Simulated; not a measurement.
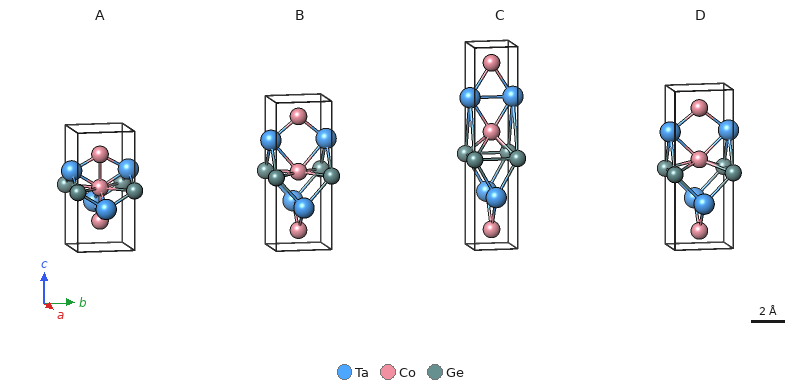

4 geometries from one relaxation of crystalline Ta2Co3Ge (a generated structure, set up in P-4m2) (coarse preliminary run), in shuffled order. A ball-and-stick model of the cell of the calculation, seen slightly off an axis.

The calculation used DFT PBE, scalar-relativistic, plane waves, PAW. (plane-wave cutoff 420 eV; k-point mesh 6 × 6 × 4; occupations gaussian; smearing width 0.1 eV; collinear spin; cell and atoms relaxed; force threshold 0.04 eV/Å; at most 70 steps)

**Order the frames from highest to lowest energy.**

A, B, D, C. They are steps 0, 14, 29, 60, at +19.084 eV per cell of the calculation, +1.935 eV per cell of the calculation, +0.724 eV per cell of the calculation relative to the last. After 48 accepted moves (60 points after the start) the energy has fallen by 19.084 eV per cell of the calculation. Largest force component: 13 eV/Å at the start, 0.0062 eV/Å at the end. Pressure: 104.18 GPa at the start and 0.05 GPa at the end. The line search rejected the trial steps at points 8, 21, 34, 35, 42, 44, 46, 57 of the run. The SCF was repeated 4 times at an unchanged geometry on a basis and grid sized afresh for the cell, which shifted the energy by 0.336 eV per cell of the calculation at most. The atom that moves furthest relative to the cell is a Co atom (1.74 Å along −c). By element the largest moves are Co 1.74 Å, Ta 1.20 Å, Ge 0.68 Å. The volume changes by −3.3 %, with a 3.601 → 2.716 Å (−24.6 %), b 3.601 → 2.717 Å (−24.6 %), c 7.462 → 12.675 Å (+69.9 %). Some distances before and after: Co–Co 2.083 → 6.119 Å, Ta–Ta 3.375 → 6.403 Å, Co–Co 2.083 → 4.323 Å, Co–Ta 2.114 → 4.156 Å. New bonds form: Co–Co (3.30 → 2.23 Å). Bonds break: Co–Co (2.08 → 4.32 Å), Co–Co (2.08 → 6.12 Å), Co–Ta (2.11 → 4.16 Å). Bond angles that change, for instance: Co–Ge–Co 180.0° → 103.3°, Ge–Co–Ge 180.0° → 103.3°, Co–Ta–Co 123.1° → 63.6°. The space group (tolerance 0.01 Å) goes from P-4m2 (No. 115) to Pmm2 (No. 25). The program noted that the starting moments weren't kept. The run may lie on a higher electronic state than the lowest, so the end point isn't shown to be the ground-state structure.

Timing: the PBE cell relaxation behind this (6 atoms in its input) needed 51 min (wall time) on 4 threads of Intel Xeon at 2.7 GHz, with a peak memory of 1.8 GiB. The command was `dft run input.yaml --threads 4 --pin off --max-ram 8192MiB --backend cpu --events-out ev --progress --plain --runs-dir out`. The host was shared, and the program was a development build.
